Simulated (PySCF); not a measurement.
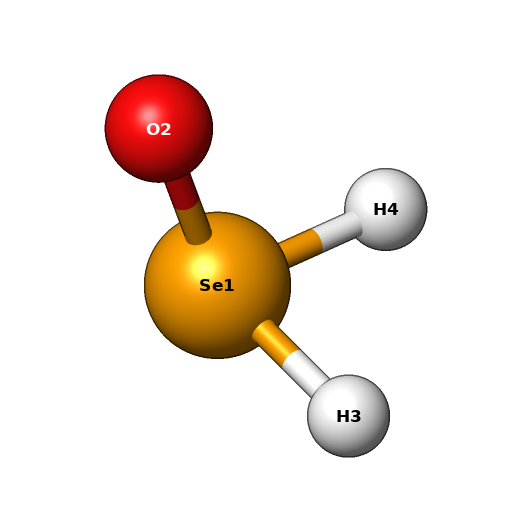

Every bond is drawn as one stick. Computed geometry: PBE0/def2-TZVP optimisation. Level of theory: PBE0/def2-TZVP (PySCF 2.14.0).

List the Mayer bond orders of Se1–O2, Se1–H3 (one bond of each equivalent set).

```tsv
bond	Mayer order	length (Å)
Se1–O2	1.65	1.636
Se1–H3	0.89	1.513
```

Timing: the PySCF run behind this (4 atoms in its input) took 13 s of wall time on 4 threads (processor not recorded).
